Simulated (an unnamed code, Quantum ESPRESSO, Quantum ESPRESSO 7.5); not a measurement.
## STM maps of BP(110), 5 layers

Aim: filled- and empty-state images of BP(110), 5 layers in the Tersoff-Hamann picture.

Main program and level: Quantum ESPRESSO 7.5; plane-wave DFT, PBE, GBRV ultrasoft pseudopotentials (geometry and cross-check by the unnamed code with PAW datasets; geometry under PBE).

### 1. The starting structure

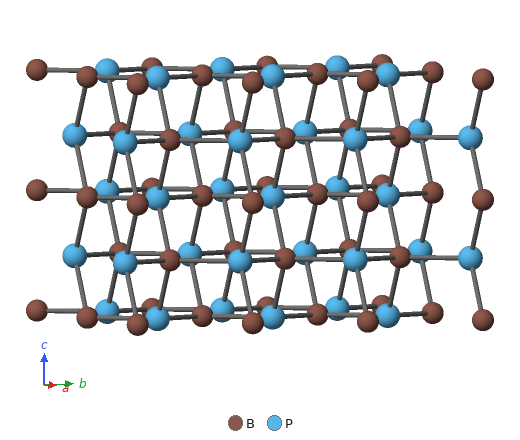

The cell as given, from the side, with the c axis up (boron brown, phosphorus blue). 2×3×1 cells are drawn. Some periodic images of atoms are drawn too.

The cell holds 10 atoms: 5 B and 5 P. Its edges and angles: a = 4.550 Å, b = 3.217 Å, c = 22.435 Å, α = 90.0°, β = 90.0°, γ = 90.0°. It derives from BP. Vacuum lies along c.

### 2. Relaxation with the unnamed code

A relaxation in the unnamed code fixes the structure of this slab for the runs on it.

Input file input.yaml:

```yaml
crystal:
  lattice:
    - [4.55, 0.0, 0.0]
    - [0.0, 3.2173358544, 0.0]
    - [0.0, 0.0, 22.4346717088]
  atoms:
    - { symbol: B, position: [0.0, 0.0, 0.35659091] }
    - { symbol: P, position: [0.25, 0.5, 0.35659091] }
    - { symbol: B, position: [0.5, 0.5, 0.428295455] }
    - { symbol: P, position: [0.75, 0.0, 0.428295455] }
    - { symbol: B, position: [0.0, 0.0, 0.5] }
    - { symbol: P, position: [0.25, 0.5, 0.5] }
    - { symbol: B, position: [0.5, 0.5, 0.571704545] }
    - { symbol: P, position: [0.75, 0.0, 0.571704545] }
    - { symbol: B, position: [0.0, 0.0, 0.64340909] }
    - { symbol: P, position: [0.25, 0.5, 0.64340909] }
kpoints:
  mp_grid: { grid: [4, 6, 1] }
hamiltonian:
  xc: pbe
scf:
  occupations: { method: fermi_dirac, width: 0.05 }
  convergence: { dr2_threshold: 1.0e-08 }
relax:
  f_tol: 0.02
  constraints: [{ sites: [4, 5] }]
output:
  write_potential: true
  write_density: true
  volumetric_format: npy
```

Started as:

```bash
dft run input.yaml --threads 2 --pin off --max-ram 4096MiB --backend cpu --events-out ev --progress --plain --runs-dir out
```

Numbers of over 12 decimals in the logs are rounded to 6 here.

The log of the run:

```text
Engine: dft, aarch64-unknown-linux-gnu
Pseudopotentials: kind: paw
Pseudopotential: B, paw, valence charge 3, recommended cutoff 420 eV (normal), B.paw
Pseudopotential: P, paw, valence charge 5, recommended cutoff 420 eV (normal), P.paw
Functional definition: PBE
  parameter kappa = 0.804
  parameter beta = 0.066725
  exchange = pbe_x(kappa = kappa, mu = beta*pi^2/3)
  correlation = pbe_c(beta = beta)
Crystal: 10 atoms, lattice volume = 328.418 Å³
Basis set: ecut = 420 eV, 6463 PW (Γ), exchange–correlation on 64×48×300 points (8 copies of the dense FFT grid, shifted against one another)
Bands: 30, of which v1, the nominal top of the filled ones, is band 20 counted from 1 (19 counted from 0)
Symmetry: 4 space group operations
Space group: Pmm2 (ITA 25), of the structure as read, at distance tolerance 6.9e-5 Å
k-points: 12 of 24 (time reversal used)
Non-local potential: B, projectors of the file, l = 0: 2, l = 1: 2, l = 2: 1
Non-local potential: P, projectors of the file, l = 0: 2, l = 1: 2, l = 2: 2
PAW form: soft (Blöchl's): semilocal exchange-correlation on the pseudo side does not see the compensation charge
PAW one-centre angular grid: B, 110 points (default); XC on 64 Gauss nodes
PAW one-centre angular grid: P, 110 points (default); XC on 64 Gauss nodes
Initial density: superposition of atomic densities (neutral atoms: chi_scale 0, normalization atom), corrected by the library's trained network
Initial wavefunctions: pseudopotential atomic-orbital guess
Functional: x = pbe(κ = 0.804, μ = 0.219515), c = pbe(β = 0.066725)
SCF iter   1: F=—  HF=-4557.139907 eV  |F-HF|=—  |Δ(HF+E_count)|=         —  Δρ=7.14e-3  dr2=4.46e-1  ethr=1.77e-3  ⟨swp⟩=9.0  Hψ=2451  notcnv=0  defer=17
preconditioner: auto → LDOS  [insulator: Δε(μ)=0.164 eV  Ē_g=9.767 eV  σ=0.050 eV  W_gap=0.68  n_scr=30 (ndim 8)  ℏωp=13.0 eV  f_vac=0.542  D(μ)=1.37/eV (n_scr^D=6)  ε∞_Penn≈2.8  β→1.0]
SCF iter   2: F=—  HF=-4557.092892 eV  |F-HF|=—  |Δ(HF+E_count)|=   4.70e-2  Δρ=3.04e-3  dr2=1.10e-1  ethr=1.11e-3  ⟨swp⟩=4.0  Hψ=742  notcnv=0  defer=37
SCF iter   3: F=—  HF=-4557.077860 eV  |F-HF|=—  |Δ(HF+E_count)|=   1.50e-2  Δρ=1.09e-3  dr2=1.13e-2  ethr=2.74e-4  ⟨swp⟩=3.3  Hψ=595  notcnv=0  defer=38
SCF iter   4: F=—  HF=-4557.076668 eV  |F-HF|=—  |Δ(HF+E_count)|=   1.19e-3  Δρ=3.48e-4  dr2=6.43e-4  ethr=2.83e-5  ⟨swp⟩=2.2  Hψ=510  notcnv=0  defer=38
SCF iter   5: F=—  HF=-4557.076614 eV  |F-HF|=—  |Δ(HF+E_count)|=   5.37e-5  Δρ=9.31e-5  dr2=4.89e-5  ethr=1.61e-6  ⟨swp⟩=2.1  Hψ=549  notcnv=0  defer=38
SCF iter   6: F=—  HF=-4557.076618 eV  |F-HF|=—  |Δ(HF+E_count)|=   3.61e-6  Δρ=2.87e-5  dr2=4.26e-6  ethr=1.22e-7  ⟨swp⟩=2.0  Hψ=495  notcnv=0  defer=38
SCF iter   7: F=—  HF=-4557.076652 eV  |F-HF|=—  |Δ(HF+E_count)|=   3.44e-5  Δρ=8.88e-6  dr2=3.22e-7  ethr=1.07e-8  ⟨swp⟩=2.2  Hψ=604  notcnv=0  defer=38
SCF iter   8: F=—  HF=-4557.076653 eV  |F-HF|=—  |Δ(HF+E_count)|=   4.74e-7  Δρ=2.52e-6  dr2=4.47e-8  ethr=8.04e-10  ⟨swp⟩=2.0  Hψ=535  notcnv=0  defer=38
SCF iter   9: F=-4557.076653 eV  HF=-4557.076653 eV  |F-HF|=6.54e-9  |Δ(HF+E_count)|=   2.98e-8  Δρ=6.96e-7  dr2=2.95e-9  ethr=2.50e-11  ⟨swp⟩=10.0  Hψ=2443  notcnv=0
SCF 1 converged in 9 iterations: F = -4557.076653 eV  dr2 = 2.95e-9
  greatest PAW one-centre occupation: 0.782 electrons in one spin orbital (limit 2), on the P atom at site 9 (counted from 0), in its partial waves of l = 0
relax step   1: F+E_penalty+E_count = -4557.07665269 eV  Δ(F+E_penalty+E_count) = +0.000e0 eV  max|allowed force component| = 2.308e0 eV/Å  Δτ_max = 0.0000 Å  (9 SCF iters, accepted)
Initial density: handed on by an earlier stage of this run
Initial wavefunctions: those handed on with the density
iter 1 solved again at ethr=8.63e-4 eV; its pass at ethr=3.10e-3 eV (dr2=3.45e-1 eV) is discarded
SCF iter   1: F=—  HF=-4558.225287 eV  |F-HF|=—  |Δ(HF+E_count)|=         —  Δρ=9.86e-3  dr2=3.40e-1  ethr=8.63e-4  ⟨swp⟩=1.3  Hψ=1686  notcnv=0  defer=35
preconditioner: auto → Resta (q_TF=auto, 1.921 Å⁻¹)  ε∞=2.7  [insulator: Δε(μ)=0.461 eV  Ē_g=9.874 eV  σ=0.050 eV  W_gap=0.98  n_scr=30 (ndim 8)  ℏωp=13.0 eV  f_vac=0.545  D(μ)=0.04/eV (n_scr^D=0)  ε∞_Penn≈2.7  vacuum switching on, ρ_ref=7.1e-3 e/Å³]
SCF iter   2: F=—  HF=-4558.155511 eV  |F-HF|=—  |Δ(HF+E_count)|=   6.98e-2  Δρ=3.98e-3  dr2=3.96e-2  ethr=8.51e-4  ⟨swp⟩=2.5  Hψ=554  notcnv=0  defer=35
preconditioner: auto → LDOS  [insulator: Δε(μ)=0.255 eV  Ē_g=9.840 eV  σ=0.050 eV  W_gap=0.86  n_scr=30 (ndim 8)  ℏωp=13.0 eV  f_vac=0.545  D(μ)=0.29/eV (n_scr^D=2)  ε∞_Penn≈2.7  β→1.0]
SCF iter   3: F=—  HF=-4558.158337 eV  |F-HF|=—  |Δ(HF+E_count)|=   2.83e-3  Δρ=1.24e-3  dr2=1.91e-2  ethr=9.89e-5  ⟨swp⟩=3.0  Hψ=640  notcnv=0  defer=36
SCF iter   4: F=—  HF=-4558.155355 eV  |F-HF|=—  |Δ(HF+E_count)|=   2.98e-3  Δρ=3.68e-4  dr2=1.04e-3  ethr=4.78e-5  ⟨swp⟩=2.3  Hψ=542  notcnv=0  defer=36
SCF iter   5: F=—  HF=-4558.155331 eV  |F-HF|=—  |Δ(HF+E_count)|=   2.33e-5  Δρ=1.09e-4  dr2=4.45e-5  ethr=2.60e-6  ⟨swp⟩=2.3  Hψ=573  notcnv=0  defer=35
SCF iter   6: F=—  HF=-4558.155356 eV  |F-HF|=—  |Δ(HF+E_count)|=   2.43e-5  Δρ=3.33e-5  dr2=7.69e-6  ethr=1.11e-7  ⟨swp⟩=2.1  Hψ=553  notcnv=0  defer=35
SCF iter   7: F=—  HF=-4558.155394 eV  |F-HF|=—  |Δ(HF+E_count)|=   3.85e-5  Δρ=1.33e-5  dr2=1.03e-6  ethr=1.92e-8  ⟨swp⟩=2.0  Hψ=516  notcnv=0  defer=38
SCF iter   8: F=—  HF=-4558.155395 eV  |F-HF|=—  |Δ(HF+E_count)|=   1.25e-6  Δρ=3.65e-6  dr2=4.49e-8  ethr=2.58e-9  ⟨swp⟩=2.0  Hψ=530  notcnv=0  defer=38
SCF iter   9: F=-4558.155396 eV  HF=-4558.155396 eV  |F-HF|=2.76e-8  |Δ(HF+E_count)|=   2.09e-7  Δρ=1.03e-6  dr2=2.29e-9  ethr=2.50e-11  ⟨swp⟩=10.2  Hψ=2519  notcnv=0
SCF 2 converged in 9 iterations: F = -4558.155396 eV  dr2 = 2.29e-9
  greatest PAW one-centre occupation: 0.787 electrons in one spin orbital (limit 2), on the P atom at site 9 (counted from 0), in its partial waves of l = 0
relax step   2: F+E_penalty+E_count = -4558.15539562 eV  Δ(F+E_penalty+E_count) = -1.079e0 eV  max|allowed force component| = 1.561e0 eV/Å  Δτ_max = 0.1948 Å  (9 SCF iters, accepted)
iter 1 solved again at ethr=3.72e-4 eV; its pass at ethr=3.10e-3 eV (dr2=1.49e-1 eV) is discarded
SCF iter   1: F=—  HF=-4558.590710 eV  |F-HF|=—  |Δ(HF+E_count)|=         —  Δρ=8.57e-3  dr2=1.54e-1  ethr=3.72e-4  ⟨swp⟩=2.2  Hψ=1854  notcnv=0  defer=33
preconditioner: auto → Resta (q_TF=auto, 1.921 Å⁻¹)  ε∞=2.7  [insulator: Δε(μ)=0.620 eV  Ē_g=9.854 eV  σ=0.050 eV  W_gap=1.00  n_scr=30 (ndim 8)  ℏωp=13.0 eV  f_vac=0.547  D(μ)=0.01/eV (n_scr^D=0)  ε∞_Penn≈2.7  vacuum switching on, ρ_ref=7.0e-3 e/Å³]
SCF iter   2: F=—  HF=-4558.592997 eV  |F-HF|=—  |Δ(HF+E_count)|=   2.29e-3  Δρ=4.15e-3  dr2=3.21e-2  ethr=3.72e-4  ⟨swp⟩=3.2  Hψ=577  notcnv=0  defer=33
SCF iter   3: F=—  HF=-4558.606774 eV  |F-HF|=—  |Δ(HF+E_count)|=   1.38e-2  Δρ=1.12e-3  dr2=1.12e-2  ethr=8.04e-5  ⟨swp⟩=2.6  Hψ=582  notcnv=0  defer=34
SCF iter   4: F=—  HF=-4558.606595 eV  |F-HF|=—  |Δ(HF+E_count)|=   1.79e-4  Δρ=4.06e-4  dr2=1.14e-3  ethr=2.80e-5  ⟨swp⟩=2.1  Hψ=434  notcnv=0  defer=34
SCF iter   5: F=—  HF=-4558.606826 eV  |F-HF|=—  |Δ(HF+E_count)|=   2.31e-4  Δρ=1.02e-4  dr2=4.81e-5  ethr=2.85e-6  ⟨swp⟩=2.2  Hψ=543  notcnv=0  defer=34
SCF iter   6: F=—  HF=-4558.606856 eV  |F-HF|=—  |Δ(HF+E_count)|=   3.06e-5  Δρ=2.44e-5  dr2=3.69e-6  ethr=1.20e-7  ⟨swp⟩=2.0  Hψ=538  notcnv=0  defer=34
SCF iter   7: F=—  HF=-4558.606888 eV  |F-HF|=—  |Δ(HF+E_count)|=   3.19e-5  Δρ=7.75e-6  dr2=2.34e-7  ethr=9.22e-9  ⟨swp⟩=2.0  Hψ=569  notcnv=0  defer=37
SCF iter   8: F=—  HF=-4558.606888 eV  |F-HF|=—  |Δ(HF+E_count)|=   2.16e-7  Δρ=1.84e-6  dr2=1.57e-8  ethr=5.84e-10  ⟨swp⟩=2.1  Hψ=529  notcnv=0  defer=37
SCF iter   9: F=-4558.606888 eV  HF=-4558.606888 eV  |F-HF|=8.98e-10  |Δ(HF+E_count)|=   1.09e-8  Δρ=4.58e-7  dr2=9.65e-10  ethr=2.50e-11  ⟨swp⟩=9.6  Hψ=2359  notcnv=0
SCF 3 converged in 9 iterations: F = -4558.606888 eV  dr2 = 9.65e-10
  greatest PAW one-centre occupation: 0.795 electrons in one spin orbital (limit 2), on the P atom at site 9 (counted from 0), in its partial waves of l = 0
relax step   3: F+E_penalty+E_count = -4558.60688840 eV  Δ(F+E_penalty+E_count) = -4.515e-1 eV  max|allowed force component| = 3.146e-1 eV/Å  Δτ_max = 0.1948 Å  (9 SCF iters, accepted)
[...]
relax step   4: F+E_penalty+E_count = -4558.58918156 eV  Δ(F+E_penalty+E_count) = +1.771e-2 eV  max|allowed force component| = 4.315e-1 eV/Å  Δτ_max = 0.0926 Å  (8 SCF iters, rejected (line search))
[...]
relax step   5: F+E_penalty+E_count = -4558.62806477 eV  Δ(F+E_penalty+E_count) = -2.118e-2 eV  max|allowed force component| = 2.914e-2 eV/Å  Δτ_max = 0.0403 Å  (8 SCF iters, accepted)
SCF iter   1: F=—  HF=-4558.628240 eV  |F-HF|=—  |Δ(HF+E_count)|=         —  Δρ=2.46e-4  dr2=1.91e-4  ethr=3.54e-6  ⟨swp⟩=2.0  Hψ=875  notcnv=0  defer=37
preconditioner: auto → Resta (q_TF=auto, 1.921 Å⁻¹)  ε∞=2.7  [insulator: Δε(μ)=0.557 eV  Ē_g=9.879 eV  σ=0.050 eV  W_gap=0.99  n_scr=30 (ndim 8)  ℏωp=13.0 eV  f_vac=0.548  D(μ)=0.02/eV (n_scr^D=0)  ε∞_Penn≈2.7  vacuum switching on, ρ_ref=7.1e-3 e/Å³]
SCF iter   2: F=—  HF=-4558.628203 eV  |F-HF|=—  |Δ(HF+E_count)|=   3.73e-5  Δρ=1.07e-4  dr2=2.29e-5  ethr=4.78e-7  ⟨swp⟩=2.6  Hψ=622  notcnv=0  defer=37
SCF iter   3: F=—  HF=-4558.628197 eV  |F-HF|=—  |Δ(HF+E_count)|=   5.66e-6  Δρ=3.33e-5  dr2=4.03e-6  ethr=5.72e-8  ⟨swp⟩=2.7  Hψ=570  notcnv=0  defer=37
SCF iter   4: F=—  HF=-4558.628231 eV  |F-HF|=—  |Δ(HF+E_count)|=   3.34e-5  Δρ=1.09e-5  dr2=1.02e-6  ethr=1.01e-8  ⟨swp⟩=2.4  Hψ=469  notcnv=0  defer=37
SCF iter   5: F=—  HF=-4558.628231 eV  |F-HF|=—  |Δ(HF+E_count)|=   6.05e-8  Δρ=3.13e-6  dr2=3.86e-8  ethr=2.55e-9  ⟨swp⟩=2.4  Hψ=488  notcnv=0  defer=37
SCF iter   6: F=-4558.628231 eV  HF=-4558.628231 eV  |F-HF|=1.69e-9  |Δ(HF+E_count)|=   8.40e-9  Δρ=9.34e-7  dr2=3.39e-9  ethr=2.50e-11  ⟨swp⟩=9.8  Hψ=2407  notcnv=0
SCF 6 converged in 6 iterations: F = -4558.628231 eV  dr2 = 3.39e-9
relax step   6: F+E_penalty+E_count = -4558.62823078 eV  Δ(F+E_penalty+E_count) = -1.660e-4 eV  max|allowed force component| = 6.944e-3 eV/Å  Δτ_max = 0.0029 Å  (6 SCF iters, accepted)
NSCF: frozen V_eff on 12 k-points
the band table was solved once a step of the walk had ended and its energy, with any forces and stress, was formed, with the checks that follow a solve (2486 applications of the Hamiltonian). They found nothing against the state; the energy, forces and stress were not computed again (output.eigenvalues in the input reference)
SCF converged after 6 iterations
Free energy (F): -4558.628231 eV
Harris-Foulkes:  -4558.628231 eV  (|F-HF|=1.69e-9)
Internal energy: -4558.627884 eV  (E = F + TS)
E sigma→0 (E₀):  -4558.628057 eV
Entropy (-TS):   -0.000347 eV (-0.035 meV/atom)
Fermi energy:    -0.181609 eV
--- Per-component energies (eV) ---
  E_band       = -251.547176
  E_kinetic    = 593.320968
  E_local      = -15702.215387  (includes V_loc(G=0)·N_el)
  E_nonlocal   = 228.788743
  E_hartree    = 7586.822131
  E_xc         = -467.976834
  E_vxc        = -494.038991  (∫ρ·V_xc dr)
  E_paw        = -3239.787692  (= ΣΔE_a)
  E_vpaw       = -51.049600  (= ΣTr[D̂ρ^β])
  E_aug_tail   = 0.000003  (compensation charges beyond the density's cutoff)
  E_ewald      = 6442.420186
  E_smearing   = -0.000347  (= −TS)
  E_closure    = 0.000000  (closes the sum)
  Σ components = -4558.628231   (vs F -4558.628231, Δ=0.00e0)
--- Forces (eV/Å), atoms counted from 1 ---
  atom   1  B      0.00037592    -0.00000000     0.00065973
  atom   2  P     -0.00407281     0.00000000     0.00140111
  atom   3  B      0.00156257    -0.00000000    -0.00694378
  atom   4  P     -0.00269211    -0.00000000     0.00348877
  atom   5  B      0.05605584    -0.00000000     0.00000000
  atom   6  P     -0.04649873     0.00000000     0.00000000
  atom   7  B      0.00156257    -0.00000000     0.00694378
  atom   8  P     -0.00269211    -0.00000000    -0.00348877
  atom   9  B      0.00037592    -0.00000000    -0.00065973
  atom  10  P     -0.00407281     0.00000000    -0.00140111
  max |Σ_I F_I| component: 9.57e-5 eV/Å
--- Band table (eV; the first three rows and the last of 12) ---
  k-point 0: bands = [... 16 lower, -1.0438, -1.0213, -0.5179, -0.4687, 1.3136, 1.7632, 2.2310, 2.7262, ... 6 higher]
  k-point 1: bands = [... 16 lower, -2.2846, -2.1325, -1.1090, -1.0388, 1.2329, 2.3483, 2.8172, 3.1193, ... 6 higher]
  k-point 2: bands = [... 16 lower, -3.1731, -2.6459, -1.8974, -1.3299, 0.6130, 1.2568, 2.2827, 2.3081, ... 6 higher]
  k-point 11: bands = [... 16 lower, -2.7272, -2.3709, -1.2630, -0.7502, 0.6405, 1.4980, 3.8499, 4.1707, ... 6 higher]
--- Relaxed structure (6 steps of the walk, 5 accepted, 0 SCFs on fresh bases) ---
  F+E_penalty+E_count = -4558.62823078 eV   max|allowed force component| = 6.944e-3 eV/Å
  atoms:
    - { symbol: B, position: [0.056177, -4.410123544324584e-18, 0.372074] }
    - { symbol: P, position: [0.262757, 0.5, 0.350300] }
    - { symbol: B, position: [0.498513, 0.5, 0.427680] }
    - { symbol: P, position: [0.742514, 5.877009760582104e-19, 0.427924] }
    - { symbol: B, position: [0.0, 0.0, 0.500000] }
    - { symbol: P, position: [0.250000, 0.5, 0.500000] }
    - { symbol: B, position: [0.498513, 0.5, 0.572320] }
    - { symbol: P, position: [0.742514, 5.877009760582095e-19, 0.572076] }
    - { symbol: B, position: [0.056177, -4.410123544324584e-18, 0.627926] }
    - { symbol: P, position: [0.262757, 0.5, 0.649700] }
```

The job ended after 25 s (2 threads of Arm Neoverse V2, shared host; peak memory 0.5 GiB; 49 s of CPU time).

The steps of the relaxation:

```csv
step,energy less that of the first step (eV),largest force component (eV/Å)
1,0.0000,2.3080
2,-1.0787,1.5610
3,-1.5302,0.3146
4,-1.5125,0.4315
5,-1.5514,0.0291
6,-1.5516,0.0069
```

Relaxation step 4 was tried and not accepted.

Forces are held to the 4 operations that the run works with; a distortion that breaks them can't arise in this run.

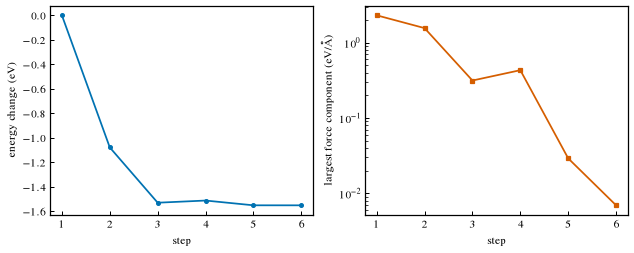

Energy and largest force along the relaxation.

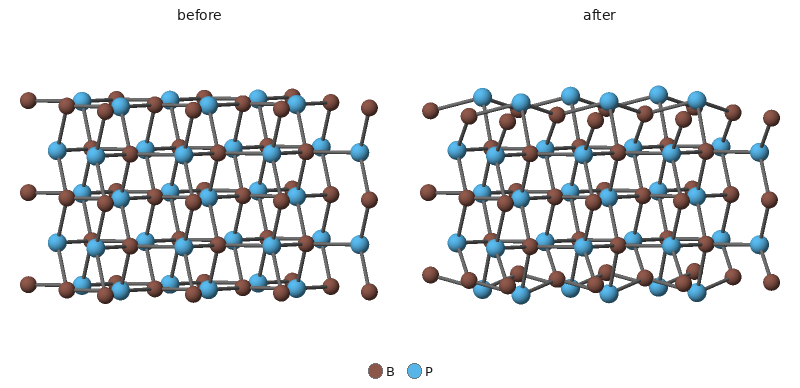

The structure before and after the relaxation, drawn at the same scale.

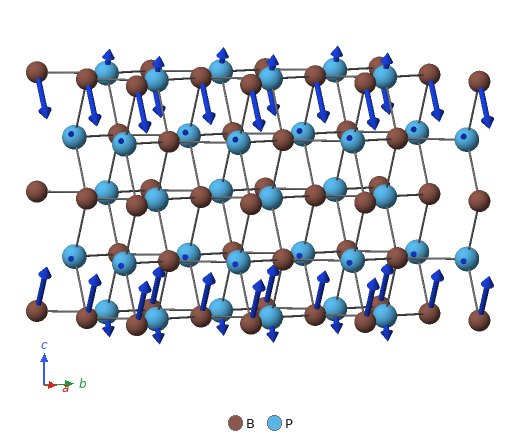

Displacements in the relaxation, exaggerated; the longest in the cell stands for 0.43 Å. 2×3×1 cells are drawn. Some periodic images of atoms are drawn too.

The atoms that moved most (Å):

```csv
atom,dx,dy,dz,length
B9,0.256,0.000,-0.347,0.431
B1,0.256,0.000,0.347,0.431
P2,0.058,0.000,-0.141,0.153
P10,0.058,0.000,0.141,0.153
P4,-0.034,0.000,-0.008,0.035
P8,-0.034,0.000,0.008,0.035
B3,-0.007,0.000,-0.014,0.015
B7,-0.007,0.000,0.014,0.015
```

The relaxation lowers the energy by 155 meV an atom. Held were the atoms numbered 5 and 6; the forces quoted are those on the free ones.

Numbers from this step:

| Item | Value |
| --- | --- |
| free energy | -4558.6282 eV |
| energy at zero smearing | -4558.6281 eV |
| Fermi energy | -0.1816 eV |
| gap by band count | 0.5567 eV |
| symmetry operations | 4 |

(Continued in part 2 of 4.)

[Logs are printed without paths, hosts, clocks, repeated set-up lines and the standing remarks that a program may print on its own settings, such as how far it seeks lower states.]

[Hosts, paths, dates, database ids (printed as entryN), source tags and the programs' standing remarks are cut or masked in the printed files.]

[Maps of the electrostatic potential energy from the unnamed code leave out the sawtooth potential of an applied field or a dipole correction, so their vacuum need not be flat; planar profiles and work functions include it.]
